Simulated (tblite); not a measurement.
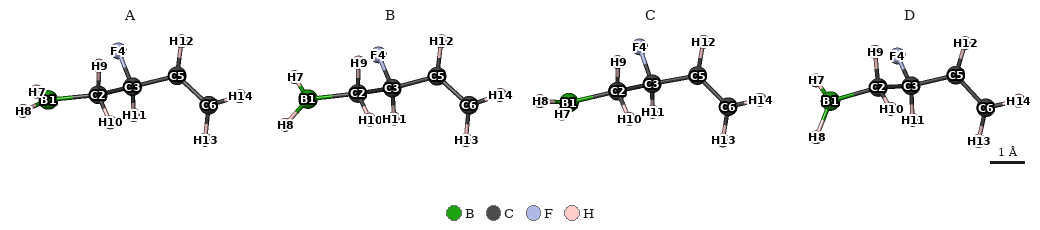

4 geometries from one relaxation of C₄H₈BF, in shuffled order. Style: ball-and-stick. Shown face on.

Level of theory: GFN2-xTB geometry optimisation, gas phase (tblite 0.8.0). 

Q: Order the frames from highest to lowest energy.

A: D, B, A, C. They are steps 0, 63, 91, 121, at +8.15 kcal/mol, +1.18 kcal/mol, +0.40 kcal/mol relative to the last. Over 121 geometry steps the energy falls by 8.15 kcal/mol. The largest move after the best rigid fit is that of H8, 1.31 Å. Largest moves by element: H 1.31 Å, F 0.32 Å, C 0.15 Å, B 0.07 Å. Some distances before and after: C2–H9 1.124 → 1.093 Å, C3–F4 1.358 → 1.388 Å, B1–C2 1.593 → 1.572 Å, B1–H8 1.182 → 1.168 Å. Bond angles that change, for instance: C3–C5–H12 124.3° → 114.7°, B1–C2–C3 109.4° → 116.2°, C3–C5–C6 117.5° → 123.9°.

The GFN2-xTB geometry optimisation behind this (14 atoms in its input) took 0.54 s of wall time on one thread of Arm Neoverse V1, with a peak memory of 0.18 GiB. The host was shared with other jobs, which can slow a run.
